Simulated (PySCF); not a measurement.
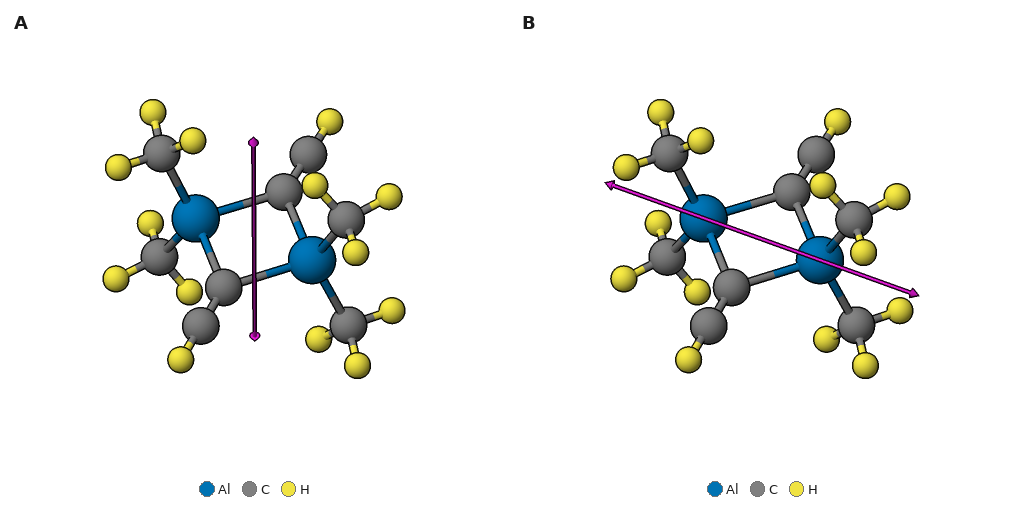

The double arrows show the directions of two transition dipoles from the ground state (lengths mean nothing). The computed structure is the end point of a PBE0-D3(BJ)/def2-SVP optimisation. No frequency run is at hand to confirm it as a minimum. Properties computed with TDDFT B3LYP/def2-SVPD, vertical, gas phase, core orbitals frozen in the response (PySCF 2.14.0).

Question: One belongs to singlet state 13 and one to singlet state 14. Which is which?

Answer: A: state 14, 6.37 eV (195 nm), oscillator strength 0.14, mainly HOMO → LUMO+3 (weight 0.93).
B: state 13, 6.20 eV (200 nm), oscillator strength 0.33, mainly HOMO−3 → LUMO (weight 0.89).

Timing: the TDDFT B3LYP/def2-SVPD run behind this (24 atoms in its input) took 71 s on 2 threads of Intel Xeon 6975P-C, with a peak memory of 2 GiB. The host was shared with other jobs.
